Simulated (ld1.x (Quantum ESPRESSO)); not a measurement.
# Ir: generating and testing a PAW potential

Aim: build the potential from the settings below, then test how well it stands in for the atom: other configurations, scattering, ghost states and the plane-wave cutoff that it needs.

The numbers are computed with ld1.x (Quantum ESPRESSO) 7.5 (BLYP, scalar-relativistic, spin-unpolarised reference atom).

### 1 Starting point

Typed settings, in words:

- element: iridium (Ir, Z = 77)
- type: PAW
- frozen core: [Xe] 4f14
- valence charge: 9
- reference configuration: 5d7 6s2 6p0
- partial waves: 6s (bound): rcut 1.80, rcutus 2.25 bohr; 6s channel at 1.4 Ry: rcut 1.80, rcutus 2.25 bohr; 6p (bound, empty): rcut 2.80, rcutus 3.60 bohr; 6p channel at 0.85 Ry: rcut 2.80, rcutus 3.60 bohr; 5d (bound): rcut 2.05, rcutus 2.35 bohr; 5d channel at -0.15 Ry: rcut 2.05, rcutus 2.35 bohr
- local potential: all-electron potential smoothed inside 3.20 bohr (lloc = -1)
- core correction: Bessel-smoothed model core inside 1.65 bohr
- augmentation charge: GAUSS, radius 1.60 bohr

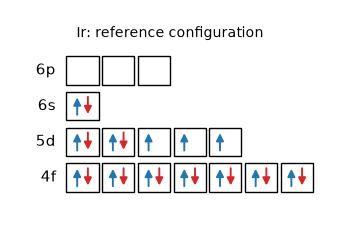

The outer shells as boxes. The arrows follow Hund's rule for the drawing; the calculation itself is spin-unpolarised.

An earlier all-electron run gives the scale for the radii.

All-electron outer shells of the reference configuration (BLYP, scalar-relativistic, ld1.x):

```
shell  level (eV)  outermost node (bohr)  outermost maximum (bohr)
   4f      -62.00                      –                      0.39
   5p      -54.55                   0.54                      1.01
   5d       -7.00                   0.59                      1.31
   6s       -6.26                   1.17                      2.38
   6p       -1.21                   1.39                      3.56
```

### 2 The generation run

Ir.in

```
 &input
   title='Ir', zed=77., rel=1, dft='BLYP', iswitch=3,
   config='[Xe] 4f14 5d7 6s2 6p0',
   nld=3, rlderiv=3.90, eminld=-3.0, emaxld=5.0, deld=0.02
 /
 &inputp
   pseudotype=3, lpaw=.true., tm=.true., lloc=-1, rcloc=3.20,
   nlcc=.true., new_core_ps=.true., rcore=1.65,
   which_augfun='GAUSS', rmatch_augfun=1.60,
   file_pseudopw='Ir.UPF', file_wfcaegen='ae.wfc', file_wfcncgen='nc.wfc', file_beta='beta', file_chi='chi', file_wfcusgen='us.wfc'
 /
6
6S  1  0   2.00   0.00  1.80  2.25  0.0
6S  1  0   0.00   1.40  1.80  2.25  0.0
6P  2  1   0.00   0.00  2.80  3.60  0.0
6P  2  1   0.00   0.85  2.80  3.60  0.0
5D  3  2   7.00   0.00  2.05  2.35  0.0
5D  3  2   0.00  -0.15  2.05  2.35  0.0
 &test
   configts(1)='5d7 6s2 6p0'
 /
```

The run is started by

```console
$ ld1.x < Ir.in > Ir.out
```

The output, Ir.out (without the banner and most projector matrices):

```text
     Program LD1 v.7.5
     --------------------------- All-electron run ----------------------------

     Ir
     scalar relativistic calculation

     atomic number is 77.00
     dft =BLYP   lsd =0 sic =0 latt =0  beta=0.20 tr2=1.0E-14
     Exchange-correlation= BLYP
                           (   1   3   1   3   0   0   0)
     mesh =1277 r(mesh) = 100.10249 a.u. xmin = -7.00 dx = 0.01250
     1 Ry =  13.60569312 eV, c = 137.03599908

     n l     nl                  e(Ry)          e(Ha)          e(eV)
     1 0     1S 1( 2.00)     -5596.6423     -2798.3212    -76146.1980
     2 0     2S 1( 2.00)      -979.0318      -489.5159    -13320.4059
     2 1     2P 1( 6.00)      -850.4482      -425.2241    -11570.9366
     3 0     3S 1( 2.00)      -228.9649      -114.4824     -3115.2259
     3 1     3P 1( 6.00)      -191.3768       -95.6884     -2603.8142
     4 0     4S 1( 2.00)       -48.8192       -24.4096      -664.2197
     4 1     4P 1( 6.00)       -36.4940       -18.2470      -496.5268
     3 2     3D 1(10.00)      -150.0303       -75.0152     -2041.2667
     5 0     5S 1( 2.00)        -7.1948        -3.5974       -97.8900
     5 1     5P 1( 6.00)        -4.0094        -2.0047       -54.5508
     4 2     4D 1(10.00)       -21.3685       -10.6842      -290.7329
     4 3     4F 1(14.00)        -4.5572        -2.2786       -62.0033
     5 2     5D 1( 7.00)        -0.5142        -0.2571        -6.9960
     6 0     6S 1( 2.00)        -0.4601        -0.2300        -6.2595
     6 1     6P 1( 0.00)        -0.0889        -0.0444        -1.2089

     final scf error:  3.3E-15 reached in  26 iterations

     Etot =  -35657.094345 Ry,  -17828.547173 Ha, -485139.483316 eV

     Ekin =   39654.681290 Ry,   19827.340645 Ha,  539529.424520 eV
     Encl =  -88489.311820 Ry,  -44244.655910 Ha,-1203958.421282 eV
     Eh   =   13871.560192 Ry,    6935.780096 Ha,  188732.191106 eV
     Exc  =    -694.024007 Ry,    -347.012004 Ha,   -9442.677660 eV

     normalization and overlap integrals

     s(1S/1S) =  1.000000  <r> =   0.0174  <r2> =    0.0004  r(max) =   0.0108
     s(2S/2S) =  1.000000  <r> =   0.0736  <r2> =    0.0064  r(max) =   0.0620
     s(2P/2P) =  1.000000  <r> =   0.0662  <r2> =    0.0054  r(max) =   0.0514
     s(3S/3S) =  1.000000  <r> =   0.1904  <r2> =    0.0415  r(max) =   0.1749
     s(3P/3P) =  1.000000  <r> =   0.1913  <r2> =    0.0424  r(max) =   0.1749
     s(4S/4S) =  1.000000  <r> =   0.4233  <r2> =    0.2022  r(max) =   0.3990
     s(4P/4P) =  1.000000  <r> =   0.4506  <r2> =    0.2308  r(max) =   0.4195
     s(3D/3D) =  1.000000  <r> =   0.1733  <r2> =    0.0352  r(max) =   0.1414
     s(5S/5S) =  1.000000  <r> =   0.9772  <r2> =    1.0719  r(max) =   0.8880
     s(5P/5P) =  1.000000  <r> =   1.1334  <r2> =    1.4549  r(max) =   1.0062
     s(4D/4D) =  1.000000  <r> =   0.4785  <r2> =    0.2648  r(max) =   0.4247
     s(4F/4F) =  1.000000  <r> =   0.5353  <r2> =    0.3512  r(max) =   0.3940
     s(5D/5D) =  1.000000  <r> =   1.7243  <r2> =    3.5920  r(max) =   1.3083
     s(6S/6S) =  1.000000  <r> =   2.9113  <r2> =    9.7382  r(max) =   2.3838
     s(6P/6P) =  1.000000  <r> =   4.7296  <r2> =   26.8096  r(max) =   3.5562

     ------------------------ End of All-electron run ------------------------

     --------------------- Generating PAW atomic setup --------------------

      Generating local potential from pseudized AE potential:
      Matching radius rcloc =   3.2000

      Local pseudo, rcloc= 3.178 Estimated cut-off energy=     2.47 Ry

      Computing core charge for nlcc:

       r > 1.66 : true rho core
      Core charge pseudized with two Bessel functions
      Integrated core pseudo-charge :  11.59
      Wfc-us  6S rcutus= 2.239  Estimated cut-off energy=     8.61 Ry
      Wfc-us  6S rcutus= 2.239  Estimated cut-off energy=    11.44 Ry
      Wfc-us  6P rcutus= 3.601  Estimated cut-off energy=     5.78 Ry
      Wfc-us  6P rcutus= 3.601  Estimated cut-off energy=     8.80 Ry
      Wfc-us  5D rcutus= 2.354  Estimated cut-off energy=    21.25 Ry
      Wfc-us  5D rcutus= 2.354  Estimated cut-off energy=    24.55 Ry

     Required augmentation: GAUSS   radius:    1.600000
     Message from routine us2paw:
     GAUSS augmentation functions are ususally harder than BESSEL; use BESSEL instead unless you have discontinuity in local potential

     Estimated PAW energy = -722.834233 Ryd

     The PAW screened D coefficients
     0.30129     0.37258     0.00000     0.00000     0.00000     0.00000
     0.37258     0.44857     0.00000     0.00000     0.00000     0.00000
     0.00000     0.00000     0.14030     0.17229     0.00000     0.00000
     0.00000     0.00000     0.17229     0.22009     0.00000     0.00000
     0.00000     0.00000     0.00000     0.00000    -1.50567    -0.85482
     0.00000     0.00000     0.00000     0.00000    -0.85482    -0.48741

     The PAW descreened D coefficients (US)
     0.23992     0.27183     0.00000     0.00000     0.00000     0.00000
     0.27183     0.30195     0.00000     0.00000     0.00000     0.00000
     0.00000     0.00000    -0.13529    -0.17290     0.00000     0.00000
     0.00000     0.00000    -0.17290    -0.22991     0.00000     0.00000
     0.00000     0.00000     0.00000     0.00000    -0.09676    -0.00587
     0.00000     0.00000     0.00000     0.00000    -0.00587     0.02435

     ------------------- End of pseudopotential generation -------------------

     [... the all-electron block is printed once more ...]


     Computing logarithmic derivative in   3.90581
     Computing logarithmic derivative in   3.90581
     Computing the partial wave expansion
     R is outside the sphere for l=    0 j= 0.00
     R is outside the sphere for l=    0 j= 0.00
     R is outside the sphere for l=    1 j= 0.00
     R is outside the sphere for l=    1 j= 0.00
     R is outside the sphere for l=    2 j= 0.00
     R is outside the sphere for l=    2 j= 0.00

     ---------------------- Testing the pseudopotential ----------------------

     Ir
     scalar relativistic calculation

     atomic number is 77.00   valence charge is  9.00
     dft = SLA  LYP  B88  BLYP   lsd =0 sic =0 latt =0  beta=0.20 tr2=1.0E-14
     mesh =1277 r(mesh) = 100.10249 xmin = -7.00 dx = 0.01250

     n l     nl             e AE (Ry)        e PS (Ry)    De AE-PS (Ry)
     3 2     5D   1( 7.00)       -0.51420       -0.51420        0.00000
     1 0     6S   1( 2.00)       -0.46006       -0.46006        0.00000
     2 1     6P   1( 0.00)       -0.08885       -0.08885        0.00000

     eps = 2.2E-15  iter =  5

     Etot =  -35657.094345 Ry,  -17828.547173 Ha, -485139.483316 eV
     Etotps =  -722.834234 Ry,    -361.417117 Ha,   -9834.660766 eV

     Ekin =     103.839146 Ry,      51.919573 Ha,    1412.803560 eV
     Encl =    -170.170804 Ry,     -85.085402 Ha,   -2315.291739 eV
     Ehrt =      37.521430 Ry,      18.760715 Ha,     510.505059 eV
     Ecxc =    -694.024006 Ry,    -347.012003 Ha,   -9442.677646 eV
     (Ecc =     -18.458600 Ry,      -9.229300 Ha,    -251.142051 eV)

     ---------------------- End of pseudopotential test ----------------------
```

Wall time 2.9 s (1 thread, shared host). This counts the later configuration tests of the new file too.

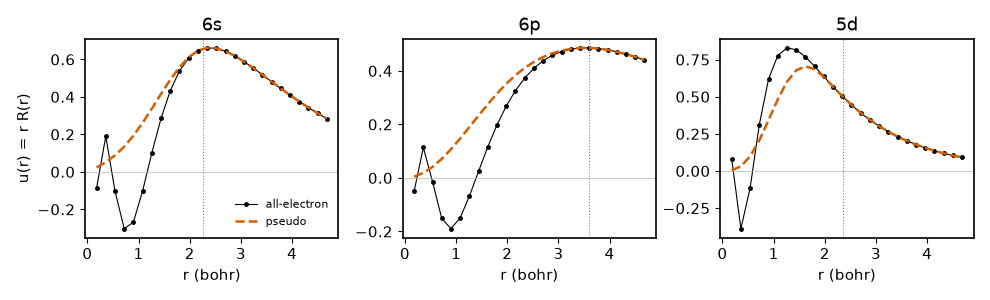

Bound waves of the atom and their pseudo partners (6s, 6p, 5d), with the matching radii dotted. The curves join 26 sampled radii, too few to resolve the innermost nodes.

(Part 1 of 2 ends here.)
